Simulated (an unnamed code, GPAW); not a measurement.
# A 6-layer slab of Sr(110): converging a work function

How do cutoff, mesh, smearing and the dipole layer change the work function of a 6-layer slab of Sr(110)?

Program: GPAW 26.7.0 and the unnamed code. Level of theory: unnamed-code plane waves; slab in vacuum with a dipole correction, relaxation, in the first sound run; inputs show where later runs differ. Results are calculated unless marked as measured.

### Step 1. The starting structure

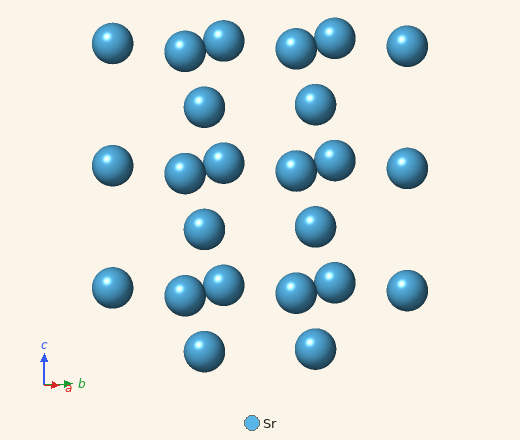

The cell as given, from the side, with the c axis up (strontium blue). 1×2×1 cells are drawn. Some periodic images of atoms are drawn too.

The cell holds 6 atoms: 6 Sr. Cell: a = 6.080 Å, b = 4.299 Å, c = 24.748 Å, α = 90.0°, β = 90.0°, γ = 90.0°. Vacuum lies along c.

### Step 2. Relaxation

Forces are removed first; all later runs use this geometry. The lowest 3 atoms are held at bulk positions and keep their forces.

File input.yaml:

```yaml
crystal:
  lattice:
    - [6.08, 0.0, 0.0]
    - [0.0, 4.2992092296, 0.0]
    - [0.0, 0.0, 24.748023074]
  atoms:
    - { symbol: Sr, position: [0.5, 0.5, 0.2828508758] }
    - { symbol: Sr, position: [0.0, 0.0, 0.3697105255] }
    - { symbol: Sr, position: [0.5, 0.5, 0.4565701752] }
    - { symbol: Sr, position: [0.0, 0.0, 0.5434298248] }
    - { symbol: Sr, position: [0.5, 0.5, 0.6302894745] }
    - { symbol: Sr, position: [0.0, 0.0, 0.7171491242] }
kpoints:
  mp_grid: { grid: [5, 7, 1] }
hamiltonian:
  xc: pbe
scf:
  occupations: { method: fermi_dirac, width: 0.1 }
efield:
  axis: 3
  dipole_correction: true
  ramp_width: 0.05
relax:
  f_tol: 0.02
  max_steps: 60
  constraints: [{ sites: [0, 1, 2] }]
output:
  write_potential: true
  write_density: true
  volumetric_format: npy
```

Launch:

```bash
> dft run input.yaml --threads 4 --pin off --max-ram 8192MiB --backend cpu --events-out ev --progress --plain --runs-dir out
```

Numbers of over 12 decimals in the logs are rounded to 6 here.

The log of the run:

```text
Engine: dft, x86_64-unknown-linux-gnu
Pseudopotentials: kind: paw
Pseudopotential: Sr, paw, valence charge 10, recommended cutoff 420 eV (normal), Sr.paw
Functional definition: PBE
  parameter kappa = 0.804
  parameter beta = 0.066725
  exchange = pbe_x(kappa = kappa, mu = beta*pi^2/3)
  correlation = pbe_c(beta = beta)
Crystal: 6 atoms, lattice volume = 646.893 Å³
Basis set: ecut = 420 eV, 12685 PW (Γ), exchange–correlation on 90×60×360 points (8 copies of the dense FFT grid, shifted against one another)
Bands: 36, of which v1, the nominal top of the filled ones, is band 30 counted from 1 (29 counted from 0)
Symmetry: 4 space group operations
k-points: 12 of 35
Non-local potential: Sr, projectors of the file, l = 0: 3, l = 1: 2, l = 2: 2
PAW form: soft (Blöchl's): semilocal exchange-correlation on the pseudo side does not see the compensation charge
PAW one-centre angular grid: Sr, 110 points (default); XC on 64 Gauss nodes
Initial density: superposition of atomic densities (neutral atoms: chi_scale 0, normalization atom), corrected by the library's trained network
Initial wavefunctions: pseudopotential atomic-orbital guess
Functional: x = pbe(κ = 0.804, μ = 0.219515), c = pbe(β = 0.066725)
SCF iter   1: F=—  HF=-21264.236886 eV  |F-HF|=—  |Δ(HF+E_count)|=         —  Δρ=2.49e-3  dr2=1.88e0  ethr=1.77e-3  p=0.000 e·Å  D=2.05e-15 V/Å  ΔV_dip=-0.00 eV  dr2_dipole=3.66e-9  V_vac-E_F(+/−)=2.26/2.26 eV  ⟨swp⟩=16.3  Hψ=6260  notcnv=0
efield: sawtooth ramp at fractional position 0.9750 (placed from the atoms, in the widest stretch of the axis that holds none; the zero of the levels goes with the place), width 0.0500; the density the first Hamiltonian is built on has a dipole p = 0.000 e·Å; the dipole correction subtracts the counter field D = 2.05e-15 V/Å, which shifts the + side's vacuum level by -0.00 eV against the − side's; the planar-averaged density in the ramp window peaks in size at 2.2e-5 e/Å³
automatic band count: the SCF goes on with 42 bands, as 36 were too few: the levels above may hold too much charge
preconditioner: auto → LDOS  [metal: Δε(μ)=0.011 eV  Ē_g=2.071 eV  σ=0.100 eV  W_gap=0.03  n_scr=66 (ndim 8)  ℏωp=5.1 eV  f_vac=0.392  D(μ)=8.15/eV (n_scr^D=34)  β→1.0]
SCF iter   2: F=—  HF=-21264.146565 eV  |F-HF|=—  |Δ(HF+E_count)|=   9.03e-2  Δρ=8.89e-4  dr2=3.19e-2  ethr=1.77e-3  p=-0.000 e·Å  D=-3.00e-5 V/Å  ΔV_dip=0.00 eV  dr2_dipole=9.11e-7  V_vac-E_F(+/−)=2.52/2.52 eV  ⟨swp⟩=2.5  Hψ=655  notcnv=0
SCF iter   3: F=—  HF=-21264.147863 eV  |F-HF|=—  |Δ(HF+E_count)|=   1.30e-3  Δρ=3.39e-4  dr2=6.08e-3  ethr=5.32e-5  p=0.000 e·Å  D=4.49e-6 V/Å  ΔV_dip=-0.00 eV  dr2_dipole=1.46e-7  V_vac-E_F(+/−)=2.55/2.55 eV  ⟨swp⟩=2.2  Hψ=804  notcnv=0
SCF iter   4: F=—  HF=-21264.147735 eV  |F-HF|=—  |Δ(HF+E_count)|=   1.28e-4  Δρ=1.17e-4  dr2=3.99e-4  ethr=1.01e-5  p=-0.000 e·Å  D=-3.97e-7 V/Å  ΔV_dip=0.00 eV  dr2_dipole=1.91e-9  V_vac-E_F(+/−)=2.58/2.58 eV  ⟨swp⟩=2.2  Hψ=719  notcnv=0
SCF iter   5: F=—  HF=-21264.147799 eV  |F-HF|=—  |Δ(HF+E_count)|=   6.33e-5  Δρ=4.22e-5  dr2=3.05e-5  ethr=6.65e-7  p=-0.000 e·Å  D=-1.55e-6 V/Å  ΔV_dip=0.00 eV  dr2_dipole=1.55e-8  V_vac-E_F(+/−)=2.59/2.59 eV  ⟨swp⟩=2.0  Hψ=745  notcnv=0
SCF iter   6: F=-21264.147814 eV  HF=-21264.147815 eV  |F-HF|=8.22e-7  |Δ(HF+E_count)|=   1.64e-5  Δρ=1.89e-5  dr2=4.32e-6  ethr=1.67e-8  p=-0.000 e·Å  D=-1.64e-6 V/Å  ΔV_dip=0.00 eV  dr2_dipole=1.95e-9  V_vac-E_F(+/−)=2.60/2.60 eV  ⟨swp⟩=14.2  Hψ=5537  notcnv=0
WARN: efield: at this solve's end the planar-averaged density reaches 2.00e-5 e/Å³ inside the ramp window [0.9346, 0.0654] (bound 1e-5 e/Å³); the window's nearer edge stands 5.38 Å from this solve's nearest atom along the axis. Its work functions, free energy, forces, stress, dipole, levels and responses can be off, and this figure does not tell by how much. A short vacuum, a low `basis.ecutwfc` or `basis.ecutrho_ratio` and negative occupations (`scf.occupations.method`) can put density there. See the manual's quickstart, § The vacuum guard
SCF 1 converged in 6 iterations: F = -21264.147814 eV  dr2 = 4.32e-6
  greatest PAW one-centre occupation: 0.988 electrons in one spin orbital (limit 2), on the Sr atom at site 5 (counted from 0), in its partial waves of l = 0
relax step   1: F+E_penalty+E_count = -21264.14781420 eV  Δ(F+E_penalty+E_count) = +0.000e0 eV  max|allowed force component| = 6.751e-2 eV/Å  Δτ_max = 0.0000 Å  (6 SCF iters, dr2 threshold 1.00e-5 eV, accepted)
Bands: 42, of which v1, the nominal top of the filled ones, is band 30 counted from 1 (29 counted from 0)
Initial density: handed on by an earlier stage of this run
Initial wavefunctions: those handed on with the density
iter 1 solved again at ethr=7.66e-6 eV; its pass at ethr=3.10e-3 eV (dr2=4.60e-3 eV) is discarded
SCF iter   1: F=—  HF=-21264.150948 eV  |F-HF|=—  |Δ(HF+E_count)|=         —  Δρ=2.66e-4  dr2=5.72e-3  ethr=7.66e-6  p=-0.000 e·Å  D=-1.64e-6 V/Å  ΔV_dip=0.00 eV  dr2_dipole=1.05e-5  V_vac-E_F(+/−)=2.60/2.60 eV  ⟨swp⟩=3.0  Hψ=1638  notcnv=0
efield: sawtooth ramp at fractional position 0.9750 (handed on by an earlier solve), width 0.0500; the density the first Hamiltonian is built on has a dipole p = -0.000 e·Å; the dipole correction subtracts the counter field D = -1.64e-6 V/Å, which shifts the + side's vacuum level by +0.00 eV against the − side's; the planar-averaged density in the ramp window peaks in size at 2.0e-5 e/Å³
preconditioner: auto → LDOS  [metal: Δε(μ)=0.019 eV  Ē_g=2.125 eV  σ=0.100 eV  W_gap=0.05  n_scr=66 (ndim 8)  ℏωp=5.1 eV  f_vac=0.392  D(μ)=8.12/eV (n_scr^D=34)  β→1.0]
SCF iter   2: F=—  HF=-21264.150549 eV  |F-HF|=—  |Δ(HF+E_count)|=   3.98e-4  Δρ=7.36e-5  dr2=1.82e-4  ethr=7.66e-6  p=0.002 e·Å  D=4.59e-4 V/Å  ΔV_dip=-0.01 eV  dr2_dipole=9.38e-5  V_vac-E_F(+/−)=2.59/2.60 eV  ⟨swp⟩=1.4  Hψ=520  notcnv=0
SCF iter   3: F=—  HF=-21264.150559 eV  |F-HF|=—  |Δ(HF+E_count)|=   9.54e-6  Δρ=3.23e-5  dr2=2.58e-5  ethr=3.03e-7  p=0.001 e·Å  D=1.41e-4 V/Å  ΔV_dip=-0.00 eV  dr2_dipole=1.87e-6  V_vac-E_F(+/−)=2.59/2.60 eV  ⟨swp⟩=2.0  Hψ=796  notcnv=0
SCF iter   4: F=—  HF=-21264.150402 eV  |F-HF|=—  |Δ(HF+E_count)|=   1.57e-4  Δρ=1.91e-5  dr2=4.35e-6  ethr=4.29e-8  p=0.000 e·Å  D=4.79e-5 V/Å  ΔV_dip=-0.00 eV  dr2_dipole=4.29e-8  V_vac-E_F(+/−)=2.60/2.60 eV  ⟨swp⟩=2.1  Hψ=838  notcnv=0
SCF iter   5: F=—  HF=-21264.150402 eV  |F-HF|=—  |Δ(HF+E_count)|=   4.15e-7  Δρ=4.44e-6  dr2=3.96e-7  ethr=7.25e-9  p=0.000 e·Å  D=6.96e-6 V/Å  ΔV_dip=-0.00 eV  dr2_dipole=2.64e-8  V_vac-E_F(+/−)=2.60/2.60 eV  ⟨swp⟩=2.1  Hψ=840  notcnv=0
SCF iter   6: F=-21264.150402 eV  HF=-21264.150402 eV  |F-HF|=1.58e-8  |Δ(HF+E_count)|=   8.42e-8  Δρ=1.60e-6  dr2=4.09e-8  ethr=1.67e-10  p=-0.000 e·Å  D=-1.74e-5 V/Å  ΔV_dip=0.00 eV  dr2_dipole=2.08e-13  V_vac-E_F(+/−)=2.60/2.60 eV  ⟨swp⟩=12.1  Hψ=4217  notcnv=0
WARN: efield: at this solve's end the planar-averaged density reaches 2.00e-5 e/Å³ inside the ramp window [0.9346, 0.0654] (bound 1e-5 e/Å³); the window's nearer edge stands 5.38 Å from this solve's nearest atom along the axis. Its work functions, free energy, forces, stress, dipole, levels and responses can be off, and this figure does not tell by how much. A short vacuum, a low `basis.ecutwfc` or `basis.ecutrho_ratio` and negative occupations (`scf.occupations.method`) can put density there. See the manual's quickstart, § The vacuum guard
SCF 2 converged in 6 iterations: F = -21264.150402 eV  dr2 = 4.09e-8
relax step   2: F+E_penalty+E_count = -21264.15040182 eV  Δ(F+E_penalty+E_count) = -2.588e-3 eV  max|allowed force component| = 4.702e-2 eV/Å  Δτ_max = 0.0382 Å  (6 SCF iters, accepted)
SCF iter   1: F=—  HF=-21264.153049 eV  |F-HF|=—  |Δ(HF+E_count)|=         —  Δρ=5.07e-4  dr2=1.89e-2  ethr=3.50e-4  p=-0.000 e·Å  D=-1.74e-5 V/Å  ΔV_dip=0.00 eV  dr2_dipole=2.53e-7  V_vac-E_F(+/−)=2.60/2.60 eV  ⟨swp⟩=6.4  Hψ=1286  notcnv=0
efield: sawtooth ramp at fractional position 0.9750 (handed on by an earlier solve), width 0.0500; the density the first Hamiltonian is built on has a dipole p = -0.000 e·Å; the dipole correction subtracts the counter field D = -1.74e-5 V/Å, which shifts the + side's vacuum level by +0.00 eV against the − side's; the planar-averaged density in the ramp window peaks in size at 2.0e-5 e/Å³
preconditioner: auto → LDOS  [metal: Δε(μ)=0.060 eV  Ē_g=2.137 eV  σ=0.100 eV  W_gap=0.15  n_scr=66 (ndim 8)  ℏωp=5.1 eV  f_vac=0.395  D(μ)=8.14/eV (n_scr^D=34)  β→1.0]
SCF iter   2: F=—  HF=-21264.152310 eV  |F-HF|=—  |Δ(HF+E_count)|=   7.40e-4  Δρ=1.35e-4  dr2=1.04e-3  ethr=3.16e-5  p=0.003 e·Å  D=9.02e-4 V/Å  ΔV_dip=-0.02 eV  dr2_dipole=8.66e-4  V_vac-E_F(+/−)=2.58/2.60 eV  ⟨swp⟩=1.7  Hψ=612  notcnv=0
SCF iter   3: F=—  HF=-21264.152422 eV  |F-HF|=—  |Δ(HF+E_count)|=   1.12e-4  Δρ=6.42e-5  dr2=1.00e-4  ethr=1.74e-6  p=0.001 e·Å  D=2.32e-4 V/Å  ΔV_dip=-0.01 eV  dr2_dipole=8.65e-6  V_vac-E_F(+/−)=2.59/2.60 eV  ⟨swp⟩=2.0  Hψ=783  notcnv=0
SCF iter   4: F=—  HF=-21264.152434 eV  |F-HF|=—  |Δ(HF+E_count)|=   1.22e-5  Δρ=4.29e-5  dr2=1.94e-5  ethr=1.67e-7  p=0.000 e·Å  D=2.44e-5 V/Å  ΔV_dip=-0.00 eV  dr2_dipole=1.53e-7  V_vac-E_F(+/−)=2.59/2.60 eV  ⟨swp⟩=2.0  Hψ=829  notcnv=0
SCF iter   5: F=—  HF=-21264.152263 eV  |F-HF|=—  |Δ(HF+E_count)|=   1.71e-4  Δρ=1.04e-5  dr2=1.97e-6  ethr=3.23e-8  p=-0.000 e·Å  D=-5.36e-5 V/Å  ΔV_dip=0.00 eV  dr2_dipole=5.06e-8  V_vac-E_F(+/−)=2.60/2.60 eV  ⟨swp⟩=2.1  Hψ=836  notcnv=0
SCF iter   6: F=—  HF=-21264.152263 eV  |F-HF|=—  |Δ(HF+E_count)|=   4.65e-7  Δρ=3.60e-6  dr2=2.62e-7  ethr=3.28e-9  p=-0.000 e·Å  D=-1.09e-4 V/Å  ΔV_dip=0.00 eV  dr2_dipole=3.51e-10  V_vac-E_F(+/−)=2.60/2.60 eV  ⟨swp⟩=2.1  Hψ=830  notcnv=0
SCF iter   7: F=-21264.152263 eV  HF=-21264.152263 eV  |F-HF|=3.00e-9  |Δ(HF+E_count)|=   2.87e-8  Δρ=7.22e-7  dr2=1.12e-8  ethr=1.67e-10  p=-0.000 e·Å  D=-1.34e-4 V/Å  ΔV_dip=0.00 eV  dr2_dipole=7.48e-10  V_vac-E_F(+/−)=2.60/2.60 eV  ⟨swp⟩=12.0  Hψ=4057  notcnv=0
WARN: efield: at this solve's end the planar-averaged density reaches 1.99e-5 e/Å³ inside the ramp window [0.9346, 0.0654] (bound 1e-5 e/Å³); the window's nearer edge stands 5.38 Å from this solve's nearest atom along the axis. Its work functions, free energy, forces, stress, dipole, levels and responses can be off, and this figure does not tell by how much. A short vacuum, a low `basis.ecutwfc` or `basis.ecutrho_ratio` and negative occupations (`scf.occupations.method`) can put density there. See the manual's quickstart, § The vacuum guard
SCF 3 converged in 7 iterations: F = -21264.152263 eV  dr2 = 1.12e-8
relax step   3: F+E_penalty+E_count = -21264.15226330 eV  Δ(F+E_penalty+E_count) = -1.861e-3 eV  max|allowed force component| = 5.623e-3 eV/Å  Δτ_max = 0.0776 Å  (7 SCF iters, accepted)
NSCF: frozen V_eff on 12 k-points
the band table was solved once a step of the walk had ended and its energy, with any forces and stress, was formed, with the checks that follow a solve (2847 applications of the Hamiltonian). They found nothing against the state; the energy, forces and stress were not computed again (output.eigenvalues in the input reference)
WARN: The output density's exchange-correlation potential varies sharply where the density is thin. Do not read a vacuum level from v_tot or v_xc, or from such a field of the output density. On a cell that repeats whose density bears no net charge and no dipole along the vacuum's axis use v_es (v_loc + v_h of the components); under efield.dipole_correction with no amplitude use v_es + v_field, which holds any externa [...]
SCF converged after 7 iterations
Free energy (F): -21264.152263 eV
Harris-Foulkes:  -21264.152263 eV  (|F-HF|=3.00e-9)
Internal energy: -21263.878644 eV  (E = F + TS)
E sigma→0 (E₀):  -21264.015454 eV
Entropy (-TS):   -0.273619 eV (-45.603 meV/atom)
Fermi energy:    1.407560 eV
Dipole field:    D = -0.000114 V/Å  (p = -0.000407 e·Å, saw-weighted, corrected)
Work function:   Φ+ = 2.5980 eV   Φ− = 2.5953 eV
Levels:          The Fermi level and band energies are counted from a zero that moves with the ramp; work functions are not
Vacuum region:   at the solve's end the planar-averaged density reaches 1.99e-5 e/Å³ inside the ramp window [0.9346, 0.0654] (bound 1e-5 e/Å³)
--- Per-component energies (eV) ---
  E_band       = -1047.268880
  E_kinetic    = 1444.520655
  E_local      = -16932.272155  (includes V_loc(G=0)·N_el)
  E_nonlocal   = 1217.722842
  E_hartree    = 7209.542173
  E_xc         = -1024.749127
  E_vxc        = -951.979440  (∫ρ·V_xc dr)
  E_paw        = -16168.341362  (= ΣΔE_a)
  E_vpaw       = -244.341653  (= ΣTr[D̂ρ^β])
  E_aug_tail   = -0.000007  (compensation charges beyond the density's cutoff)
  E_efield     = 0.000000  (sawtooth field / dipole correction)
  E_vefield    = -0.000192  (∫n·V_field dr)
  E_ewald      = 2989.698337
  E_smearing   = -0.273619  (= −TS)
  E_closure    = 0.000000  (closes the sum)
  Σ components = -21264.152263   (vs F -21264.152263, Δ=0.00e0)
--- Forces (eV/Å), atoms counted from 1 ---
  atom   1  Sr     0.00000000    -0.00000000     0.07019114
  atom   2  Sr    -0.00000000     0.00000000     0.01760927
  atom   3  Sr     0.00000000     0.00000000    -0.08782176
  atom   4  Sr     0.00000000    -0.00000000    -0.00562316
  atom   5  Sr     0.00000000     0.00000000     0.00082807
  atom   6  Sr    -0.00000000     0.00000000     0.00481693
  max |Σ_I F_I| component: 4.93e-7 eV/Å
--- Band table (eV; the first three rows and the last of 12) ---
  k-point 0: bands = [... 26 lower, -0.6194, 0.3513, 0.9847, 1.2197, 1.4410, 1.7120, 2.1210, 2.1788, ... 8 higher]
  k-point 1: bands = [... 26 lower, -0.4303, 0.5201, 1.1560, 1.3503, 1.5706, 1.7888, 2.0998, 2.1538, ... 8 higher]
  k-point 2: bands = [... 26 lower, 0.0698, 0.8920, 1.4249, 1.4610, 1.7739, 1.8803, 1.9421, 2.0124, ... 8 higher]
  k-point 11: bands = [... 26 lower, 0.6908, 1.1186, 1.2820, 1.4431, 1.5240, 1.6006, 1.7381, 1.7484, ... 8 higher]
--- Relaxed structure (3 steps of the walk, 3 accepted, 0 SCFs on fresh bases) ---
  F+E_penalty+E_count = -21264.15226330 eV   max|allowed force component| = 5.623e-3 eV/Å
  atoms:
    - { symbol: Sr, position: [0.5, 0.500000, 0.2828508758] }
    - { symbol: Sr, position: [0.0, 0.0, 0.3697105255] }
    - { symbol: Sr, position: [0.5, 0.500000, 0.4565701752] }
    - { symbol: Sr, position: [0, 0, 0.543636] }
    - { symbol: Sr, position: [0.5, 0.500000, 0.627957] }
    - { symbol: Sr, position: [0, 0, 0.712472] }
```

Run time: 25 s. Hardware: 4 threads of Intel Xeon Platinum 8488C (Sapphire Rapids), shared host; peak memory 1.1 GiB; 90 s of CPU time.

Step by step:

```tsv
step	energy less that of the first step (eV)	largest force component (eV/Å)
1	0.0000	0.0675
2	-0.0026	0.0470
3	-0.0044	0.0056
```

The run keeps the 4 symmetry operations that it works with, so distortions that break them were not tested.

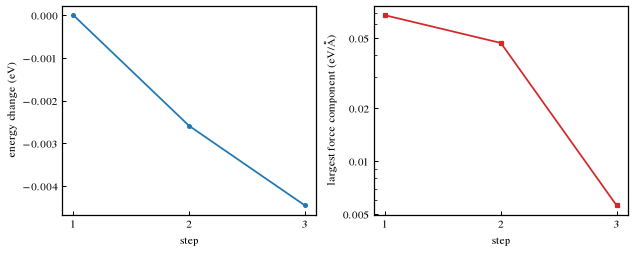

Energy and largest force along the relaxation.

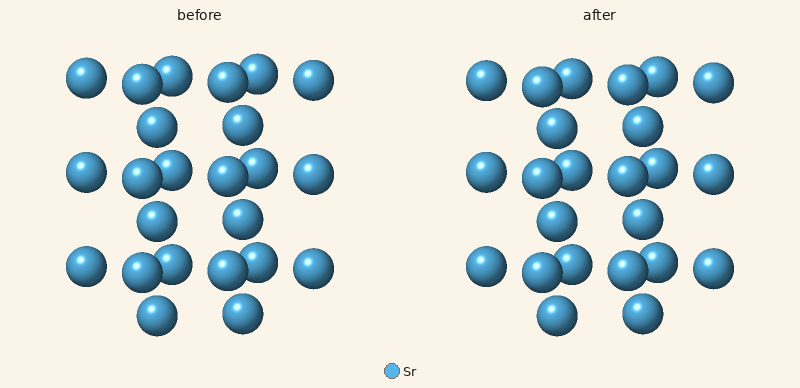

Before and after, at one scale.

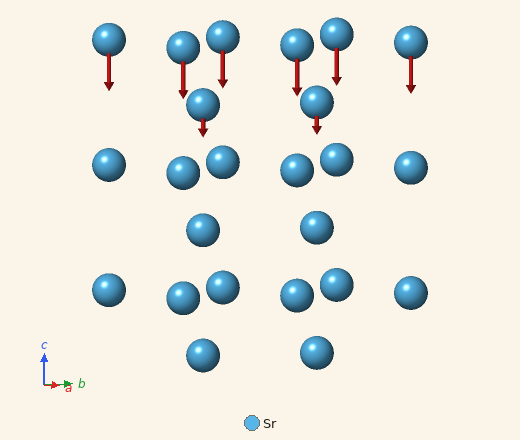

Displacements in the relaxation, exaggerated; the longest in the cell stands for 0.12 Å. 1×2×1 cells are drawn. Some periodic images of atoms are drawn too.

The atoms that moved most (Å):

```tsv
atom	dx	dy	dz	length
Sr6	0.000	0.000	-0.116	0.116
Sr5	0.000	0.000	-0.058	0.058
Sr4	0.000	0.000	0.005	0.005
```

The relaxed structure:

```
Sr
1.0
     6.08000    0.00000    0.00000
     0.00000    4.29921    0.00000
     0.00000    0.00000   24.74802
Sr
6
Direct
  0.50000 0.50000 0.28285
  0.00000 0.00000 0.36971
  0.50000 0.50000 0.45657
  0.00000 0.00000 0.54364
  0.50000 0.50000 0.62796
  0.00000 0.00000 0.71247
```

Numbers from this step:

```yaml
free_energy: -21264.1523 eV
smearing_term_ts: 0.2736 eV
symmetry_operations: 4
upper_work_function: 2.598 eV
lower_work_function: 2.595 eV
dipole_along_the_normal: -4.07e-4 e·Å
dipole_field: -1.14e-4 V/Å
vacuum_level_above: 4.006 eV
vacuum_level_below: 4.003 eV
```

The electrostatic potential energy of an electron (with the applied field's), less the Fermi level, planar mean oscillates, so the rows of the table below give means over windows of 2.06 Å about each position, cut where the curve ends. Its maxima inside the range that stand out by 2 % of the span (Å: eV): 8.1: -0.957, 10.2: -0.840, 12.4: -0.819, 14.4: -1.06, 16.5: -1.17. Its minima: 7.0: -8.18, 9.2: -7.78, 11.3: -7.93, 13.5: -7.95, 15.5: -7.90, 17.6: -8.19.

The electrostatic potential energy of an electron (with the applied field's), less the Fermi level, planar mean by z; means over each step:

```tsv
z (Å)	electrostatic potential energy of an electron (with the applied field's), less the Fermi level, planar mean (eV)
1.03	2.60
3.09	2.57
5.15	1.65
7.21	-4.15
9.27	-4.02
11.33	-4.06
13.39	-4.09
15.45	-4.11
17.51	-4.18
19.57	1.78
21.63	2.57
23.69	2.60
```

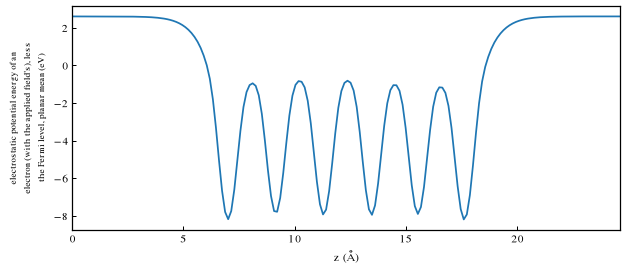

Electrostatic potential energy of an electron (with the applied field's), less the Fermi level, planar mean, plotted against z.

The valence density, planar mean oscillates, so the rows of the table below give means over windows of 2.06 Å about each position, cut where the curve ends. Its maxima inside the range that stand out by 2 % of the span (Å: e/Å³): 7.0: 0.259, 9.2: 0.266, 11.3: 0.265, 13.5: 0.266, 15.5: 0.268, 17.6: 0.259. Its minima: 8.1: 0.0768, 10.2: 0.0762, 12.4: 0.0752, 14.4: 0.0838, 16.6: 0.0832.

The valence density, planar mean by z; means over each step:

```tsv
z (Å)	valence density, planar mean (e/Å³)
1.03	1.4e-5
3.09	5.1e-4
5.15	0.0158
7.21	0.175
9.27	0.183
11.33	0.182
13.39	0.183
15.45	0.186
17.51	0.176
19.57	0.0129
21.63	4.4e-4
23.69	1.3e-5
```

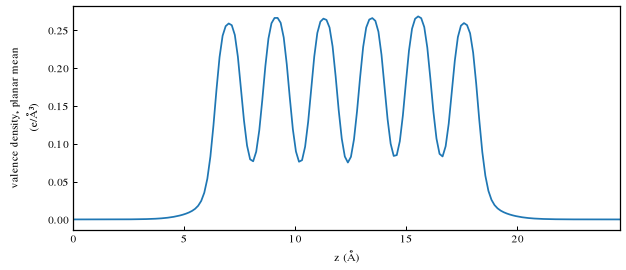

Valence density, planar mean, plotted against z.

The relaxation lowered the energy of the cell by 0.00445 eV.

[end of part 1 of 3]

[Logs are printed without paths, hosts, clocks, repeated set-up lines and the standing remarks that a program may print on its own settings, such as how far it seeks lower states.]

[Hosts, paths, dates, database ids (printed as entryN), source tags and the programs' standing remarks are cut or masked in the printed files.]
